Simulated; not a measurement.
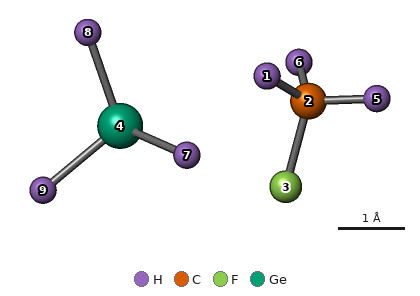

**Figure 1.** The structure as given in the input (ball-and-stick view, seen at a tilt; atoms are numbered from 1 in the order of the input). Sticks mark near contacts.

**Run report: CH₆FGe, nudged elastic band**

CH₆FGe, multiplicity 2, computed with UKS PBE0-D4/def2-mTZVP.

It belongs to a series of runs on one base structure; here: band between the two ends. Figures and captions count atoms from 1; the log counts them from 0 in places.

Input file:
```yaml
crystal:
  periodic: [false, false, false]
  atoms:
    - { symbol: H, position_ang: [-0.681684, 0.695004, -0.652031] }
    - { symbol: C, position_ang: [-0.878458, 0.651891, -1.725781] }
    - { symbol: F, position_ang: [-0.377597, -0.533438, -2.225555] }
    - { symbol: Ge, position_ang: [0.876356, -0.723734, 1.885225] }
    - { symbol: H, position_ang: [-0.386301, 1.487771, -2.22714] }
    - { symbol: H, position_ang: [-1.954454, 0.690578, -1.907355] }
    - { symbol: H, position_ang: [2.22361, -0.016117, 1.64105] }
    - { symbol: H, position_ang: [0.094825, -0.032948, 3.021372] }
    - { symbol: H, position_ang: [1.083703, -2.219008, 2.190215] }
magnetization:
  spin_polarized: true
  initial_magnetization: 1
basis:
  gaussian: { orbitals: def2-mTZVP }
hamiltonian:
  xc: pbe0
  dispersion: d4
neb:
  order_check: false
  images: 5
  f_tol: 0.05
  max_iterations: 59
  final_atoms:
    - { symbol: H, position_ang: [0.01562616, -0.18698899, 0.42693411] }
    - { symbol: C, position_ang: [-1.03512794, 0.73466105, -2.24813516] }
    - { symbol: F, position_ang: [-0.50821145, -0.47402638, -2.46324168] }
    - { symbol: Ge, position_ang: [0.77087827, -0.50736102, 1.72389977] }
    - { symbol: H, position_ang: [-0.31420218, 1.53784266, -2.16176947] }
    - { symbol: H, position_ang: [-1.99788986, 0.73117992, -1.7524537] }
    - { symbol: H, position_ang: [2.18010461, 0.09977288, 1.65879508] }
    - { symbol: H, position_ang: [0.01402572, 0.09386078, 2.91791853] }
    - { symbol: H, position_ang: [0.87479667, -2.0289419, 1.89805251] }
  initial_path:
    images:
      - { positions_ang: [[-0.681684, 0.695004, -0.652031], [-0.878458, 0.651891, -1.725781], [-0.377597, -0.533438, -2.225555], [0.876356, -0.723734, 1.885225], [-0.386301, 1.487771, -2.22714], [-1.954454, 0.690578, -1.907355], [2.22361, -0.016117, 1.64105], [0.094825, -0.032948, 3.021372], [1.083703, -2.219008, 2.190215]] }
      - { positions_ang: [[-0.5406519, 0.50164309, -0.52147694], [-0.83093919, 0.60862281, -1.64997052], [-0.40650919, -0.52413518, -2.26247722], [0.79226917, -0.65549631, 1.72730961], [-0.31900303, 1.45998476, -2.08659372], [-1.90617165, 0.68168233, -1.74570331], [2.1488106, 0.03576736, 1.56961423], [0.03839318, 0.01842537, 2.88270159], [1.02380203, -2.12649523, 2.08659628]] }
      - { positions_ang: [[-0.39961981, 0.30828219, -0.39092287], [-0.78342038, 0.56535462, -1.57416003], [-0.43542139, -0.51483236, -2.29939944], [0.70818233, -0.58725863, 1.56939422], [-0.25170507, 1.43219851, -1.94604745], [-1.85788931, 0.67278665, -1.58405161], [2.0740112, 0.08765172, 1.49817846], [-0.01803864, 0.06979874, 2.74403117], [0.96390107, -2.03398245, 1.98297756]] }
      - { positions_ang: [[-0.25858771, 0.11492128, -0.26036881], [-0.73590158, 0.52208643, -1.49834955], [-0.46433358, -0.50552954, -2.33632166], [0.6240955, -0.51902094, 1.41147883], [-0.1844071, 1.40441227, -1.80550117], [-1.80960696, 0.66389098, -1.42239992], [1.99921179, 0.13953609, 1.42674268], [-0.07447046, 0.12117211, 2.60536076], [0.9040001, -1.94146968, 1.87935884]] }
      - { positions_ang: [[-0.16718309, 0.01428452, -0.03126784], [-0.8356437, 0.59294463, -1.74827809], [-0.47895954, -0.49502849, -2.37862833], [0.67302309, -0.5151343, 1.51561914], [-0.22767213, 1.44888907, -1.92425727], [-1.87236793, 0.68632063, -1.53241784], [2.0595094, 0.12628168, 1.50409348], [-0.04497173, 0.11206834, 2.70954668], [0.89426562, -1.97062708, 1.88559006]] }
      - { positions_ang: [[-0.07577846, -0.08635223, 0.19783314], [-0.93538582, 0.66380284, -1.99820662], [-0.4935855, -0.48452744, -2.42093501], [0.72195068, -0.51124766, 1.61975946], [-0.27093715, 1.49336587, -2.04301337], [-1.93512889, 0.70875027, -1.64243577], [2.119807, 0.11302728, 1.58144428], [-0.01547301, 0.10296456, 2.81373261], [0.88453114, -1.99978449, 1.89182129]] }
      - { positions_ang: [[0.01562616, -0.18698899, 0.42693411], [-1.03512794, 0.73466105, -2.24813516], [-0.50821145, -0.47402638, -2.46324168], [0.77087827, -0.50736102, 1.72389977], [-0.31420218, 1.53784266, -2.16176947], [-1.99788986, 0.73117992, -1.7524537], [2.18010461, 0.09977288, 1.65879508], [0.01402572, 0.09386078, 2.91791853], [0.87479667, -2.0289419, 1.89805251]] }
```

Machine: 2 threads of Intel Xeon @ 2.50GHz (Skylake/Cascade Lake), 128 GiB of memory available, shared host.

Command:
```bash
dft run input.yaml --threads 2 --pin off --max-ram 3072MiB --backend cpu --events-out ev --progress --plain --runs-dir out
```

Log:
```
Engine: dft, x86_64-unknown-linux-gnu
Functional definition: PBE0
  parameter a = 0.25
  parameter kappa = 0.804
  parameter beta = 0.06672455060314922
  exchange = (1 - a)*pbe_x(kappa = kappa, mu = beta*pi^2/3) + a*exact_x
  correlation = pbe_c(beta = beta)
933 factors; integrals over basis functions are off by at most 5.8e-4 eV
mean field evaluation 1: about -60355.8710 eV, gradient 2.4e1 eV
mean field evaluation 2: about -60356.0893 eV, gradient 2.4e1 eV
mean field evaluation 4: about -60358.0867 eV, gradient 1.3e0 eV
mean field evaluation 8: about -60358.1324 eV, gradient 4.4e-2 eV
mean field evaluation 16: about -60358.1324 eV, gradient 2.0e-5 eV
mean field -60358.13236036 eV, -2218.1204520318 hartree, gradient 2.0e-5 eV, S^2 0.751693; 0 other end points of the search recorded, 0 dependent functions left out
the calculation of the forces begins
reference -60358.13239412 eV, -2218.1204532724 hartree; 27, 26 occupied and 65, 66 virtual orbitals, 933 factors
932 factors; integrals over basis functions are off by at most 8.3e-4 eV
mean field evaluation 32: about -60357.3400 eV, gradient 2.8e-5 eV
mean field -60357.34000536 eV, -2218.0913335227 hartree, gradient 2.8e-5 eV, S^2 0.754008; 0 other end points of the search recorded, 0 dependent functions left out
[... from here on the field's lines of each further geometry are left out, up to the last ...]
NEB iter   1: max|band force component| = 3.436e0 eV/Å  barrier→ = 1.3992 eV  barrier← = 0.6053 eV  Δτ_max = 0.2000 Å  (194 SCF iters)
NEB iter   2: max|band force component| = 1.879e0 eV/Å  barrier→ = 0.9640 eV  barrier← = 0.1701 eV  Δτ_max = 0.1435 Å  (164 SCF iters)
NEB iter   3: max|band force component| = 7.685e-1 eV/Å  barrier→ = 0.8935 eV  barrier← = 0.0996 eV  Δτ_max = 0.0798 Å  (157 SCF iters)
NEB iter   4: max|band force component| = 3.197e-1 eV/Å  barrier→ = 0.8877 eV  barrier← = 0.0938 eV  CI = image 4  Δτ_max = 0.2000 Å  (156 SCF iters)
NEB iter   5: max|band force component| = 7.738e-1 eV/Å  barrier→ = 0.9297 eV  barrier← = 0.1358 eV  CI = image 4  Δτ_max = 0.0454 Å  (147 SCF iters)
NEB iter   6: max|band force component| = 3.860e-1 eV/Å  barrier→ = 0.9423 eV  barrier← = 0.1484 eV  CI = image 4  Δτ_max = 0.1008 Å  (149 SCF iters)
NEB iter   7: max|band force component| = 7.682e-1 eV/Å  barrier→ = 0.9667 eV  barrier← = 0.1728 eV  CI = image 4  Δτ_max = 0.0499 Å  (142 SCF iters)
NEB iter   8: max|band force component| = 1.231e-1 eV/Å  barrier→ = 0.9704 eV  barrier← = 0.1765 eV  CI = image 4  Δτ_max = 0.0998 Å  (146 SCF iters)
NEB iter   9: max|band force component| = 1.121e-1 eV/Å  barrier→ = 0.9673 eV  barrier← = 0.1734 eV  CI = image 4  Δτ_max = 0.0998 Å  (154 SCF iters)
NEB iter  10: max|band force component| = 1.507e-1 eV/Å  barrier→ = 0.9662 eV  barrier← = 0.1723 eV  CI = image 4  Δτ_max = 0.0505 Å  (155 SCF iters)
NEB iter  11: max|band force component| = 8.382e-2 eV/Å  barrier→ = 0.9652 eV  barrier← = 0.1713 eV  CI = image 4  Δτ_max = 0.0468 Å  (152 SCF iters)
the calculation of the forces begins
reference -60357.30235089 eV, -2218.0899497462 hartree; 27, 26 occupied and 65, 66 virtual orbitals, 933 factors
933 factors; integrals over basis functions are off by at most 6.0e-4 eV
mean field evaluation 576: about -60357.1491 eV, gradient 1.7e-4 eV
mean field -60357.14909951 eV, -2218.0843178621 hartree, gradient 1.6e-5 eV, S^2 0.757457; 1 other end points of the search recorded, 0 dependent functions left out
the calculation of the forces begins
reference -60357.14913067 eV, -2218.0843190070 hartree; 27, 26 occupied and 65, 66 virtual orbitals, 933 factors
NEB iter  12: max|band force component| = 4.201e-2 eV/Å  barrier→ = 0.9651 eV  barrier← = 0.1712 eV  CI = image 4  Δτ_max = 0.0000 Å  (273 SCF iters)
```

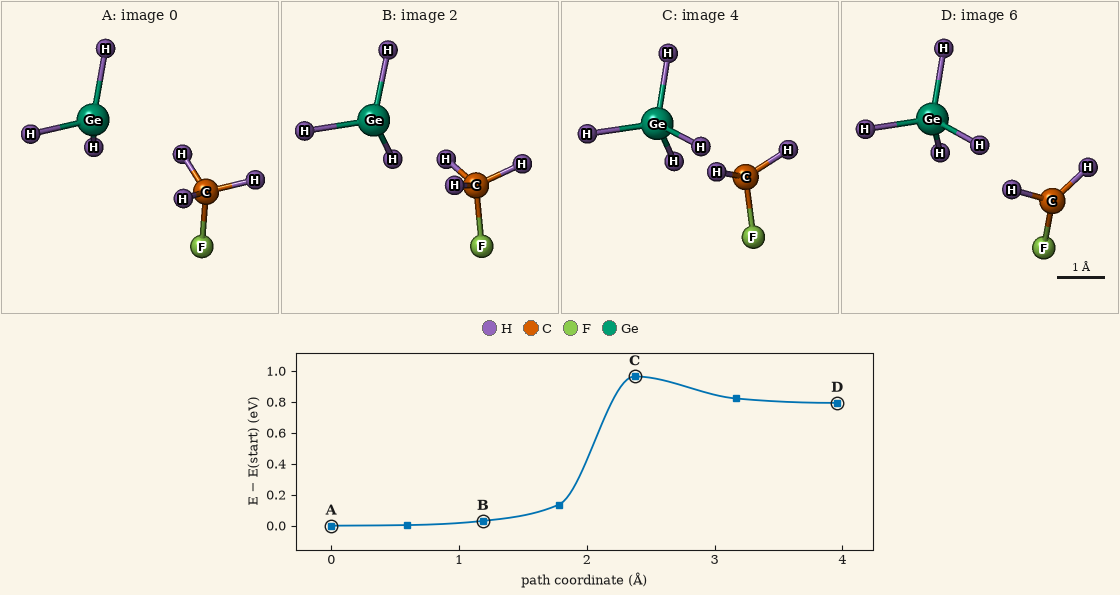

**Figure 2.** Images of the last band (counted from 0; ball-and-stick, seen at a tilt) above the energy along the path; the line is a cubic interpolation that uses the forces. The highest image is number 4, 0.965 eV above the start and 0.171 eV above the end (the climbing image); the end lies 0.794 eV above the start. The path is 3.96 Å long. The band converged in 12 iterations.

```
Total energy: -60357.23980522 eV, -2218.0876512353 hartree
Atom 0 at    -0.069615     0.128884    -0.018615 Å, force     0.004473    -0.001186     0.010862 eV/Å
Atom 1 at    -0.729873     0.475185    -1.502876 Å, force    -0.004718     0.005317     0.023809 eV/Å
Atom 2 at    -0.392748    -0.578260    -2.267189 Å, force     0.016599    -0.026894    -0.022528 eV/Å
Atom 3 at     0.633152    -0.365447     1.379995 Å, force    -0.006310     0.001148    -0.003778 eV/Å
Atom 4 at    -0.213219     1.387775    -1.785133 Å, force    -0.004822     0.008248    -0.003253 eV/Å
Atom 5 at    -1.792934     0.517428    -1.284946 Å, force    -0.006240     0.013391    -0.000039 eV/Å
Atom 6 at     2.087198     0.137596     1.444289 Å, force    -0.002113    -0.000249    -0.003241 eV/Å
Atom 7 at    -0.145499     0.199478     2.583579 Å, force     0.003060     0.000051    -0.001401 eV/Å
Atom 8 at     0.623539    -1.902639     1.450895 Å, force     0.000070     0.000175    -0.000431 eV/Å
Dipole moment:    -0.150430     0.280088     0.010604 e Å
this run last wrote the band of iteration 12 to [file]
```

The last band as extended XYZ (Å, eV, eV/Å):
```
9
Properties=species:S:1:pos:R:3:forces:R:3 image=0 energy=-60358.20490
H    -0.6817    0.6950   -0.6520   -0.0053   0.0093   0.0022
C    -0.8785    0.6519   -1.7258    0.0087  -0.0196  -0.0109
F    -0.3776   -0.5334   -2.2256    0.0008   0.0055   0.0075
Ge    0.8764   -0.7237    1.8852   -0.0035   0.0016  -0.0017
H    -0.3863    1.4878   -2.2271   -0.0016   0.0033   0.0017
H    -1.9545    0.6906   -1.9074   -0.0010   0.0023   0.0015
H     2.2236   -0.0161    1.6410    0.0001   0.0002  -0.0026
H     0.0948   -0.0329    3.0214    0.0029  -0.0012   0.0048
H     1.0837   -2.2190    2.1902   -0.0011  -0.0012  -0.0026
9
Properties=species:S:1:pos:R:3:forces:R:3 image=1 energy=-60358.20101
H    -0.4358    0.5182   -0.7055   -0.0197   0.0184  -0.0034
C    -0.8410    0.5936   -1.7181   -0.0264  -0.0159   0.0083
F    -0.4413   -0.5108   -2.4426    0.0209   0.0059  -0.0182
Ge    0.8485   -0.5933    1.8972    0.0047   0.0047   0.0067
H    -0.4660    1.4989   -2.2004    0.0044  -0.0152  -0.0145
H    -1.9324    0.6171   -1.6792    0.0097   0.0156   0.0087
H     2.2647   -0.0017    1.7619    0.0022  -0.0052   0.0013
H     0.1147    0.0082    3.1118    0.0017  -0.0046   0.0080
H     0.8885   -2.1302    1.9748    0.0025  -0.0037   0.0031
9
Properties=species:S:1:pos:R:3:forces:R:3 image=2 energy=-60358.17415
H    -0.3785    0.4082   -0.5717   -0.0177   0.0200  -0.0190
C    -0.7866    0.5251   -1.5804   -0.0367  -0.0145  -0.0437
F    -0.4245   -0.5696   -2.3387    0.0108   0.0221   0.0009
Ge    0.8179   -0.4857    1.7248    0.0095  -0.0129   0.0265
H    -0.3830    1.4319   -2.0350   -0.0035  -0.0009  -0.0349
H    -1.8758    0.5812   -1.5299   -0.0116   0.0153  -0.0154
H     2.2654    0.0376    1.7341    0.0170  -0.0098   0.0298
H    -0.0007    0.0943    2.8938    0.0192  -0.0116   0.0316
H     0.7658   -2.0231    1.7029    0.0129  -0.0078   0.0242
9
Properties=species:S:1:pos:R:3:forces:R:3 image=3 energy=-60358.06915
H    -0.2787    0.2620   -0.4436   -0.1512   0.0928  -0.3029
C    -0.7132    0.4624   -1.4433    0.0133  -0.0091   0.0405
F    -0.3996   -0.5855   -2.2810    0.0010   0.0064  -0.0115
Ge    0.7296   -0.4195    1.5625    0.0644  -0.0439   0.1350
H    -0.2857    1.3868   -1.8376   -0.0409   0.0030  -0.0424
H    -1.7983    0.5426   -1.3505   -0.0050   0.0288  -0.0468
H     2.1658    0.1263    1.5394    0.0543  -0.0191   0.0721
H    -0.1025    0.1792    2.7085    0.0310  -0.0194   0.0900
H     0.6826   -1.9544    1.5455    0.0332  -0.0396   0.0660
9
Properties=species:S:1:pos:R:3:forces:R:3 image=4 energy=-60357.23977
H    -0.0696    0.1289   -0.0186    0.0045  -0.0012   0.0109
C    -0.7299    0.4752   -1.5029   -0.0047   0.0053   0.0238
F    -0.3927   -0.5783   -2.2672    0.0166  -0.0269  -0.0225
Ge    0.6332   -0.3654    1.3800   -0.0063   0.0011  -0.0038
H    -0.2132    1.3878   -1.7851   -0.0048   0.0082  -0.0033
H    -1.7929    0.5174   -1.2849   -0.0062   0.0134   0.0000
H     2.0872    0.1376    1.4443   -0.0021  -0.0002  -0.0032
H    -0.1455    0.1995    2.5836    0.0031   0.0001  -0.0014
H     0.6235   -1.9026    1.4509    0.0001   0.0002  -0.0004
9
Properties=species:S:1:pos:R:3:forces:R:3 image=5 energy=-60357.38249
H     0.0745    0.0946    0.2689    0.0084   0.0012   0.0273
C    -0.8905    0.5882   -1.8312   -0.0126  -0.0310  -0.0495
F    -0.4424   -0.5374   -2.3945    0.0046   0.0027  -0.0099
Ge    0.7182   -0.4223    1.5656    0.0105  -0.0100   0.0292
H    -0.3200    1.4768   -2.0614   -0.0245   0.0221  -0.0240
H    -1.9331    0.5748   -1.5468   -0.0149   0.0340  -0.0228
H     2.1770    0.0533    1.6403    0.0086  -0.0059   0.0161
H    -0.0595    0.1292    2.7710    0.0134  -0.0088   0.0204
H     0.6758   -1.9572    1.5882    0.0065  -0.0044   0.0131
9
Properties=species:S:1:pos:R:3:forces:R:3 image=6 energy=-60357.41098
H     0.0156   -0.1870    0.4269   -0.0006  -0.0002   0.0013
C    -1.0351    0.7347   -2.2481   -0.0084   0.0165   0.0185
F    -0.5082   -0.4740   -2.4632   -0.0043   0.0111   0.0032
Ge    0.7709   -0.5074    1.7239    0.0000   0.0005   0.0002
H    -0.3142    1.5378   -2.1618   -0.0154  -0.0228  -0.0051
H    -1.9979    0.7312   -1.7525    0.0284  -0.0045  -0.0175
H     2.1801    0.0998    1.6588   -0.0001   0.0000  -0.0008
H     0.0140    0.0939    2.9179    0.0006  -0.0003   0.0007
H     0.8748   -2.0289    1.8981   -0.0002  -0.0002  -0.0006
```

Key numbers:

- outcome: converged
- highest image above the start: 0.965 eV
- highest image above the end: 0.171 eV
- wall time: 3.5 min (CPU time 6.7 min)
- peak memory: 0.27 GiB

Notes:

Whether the highest image is a saddle point, and of what order, was not checked.
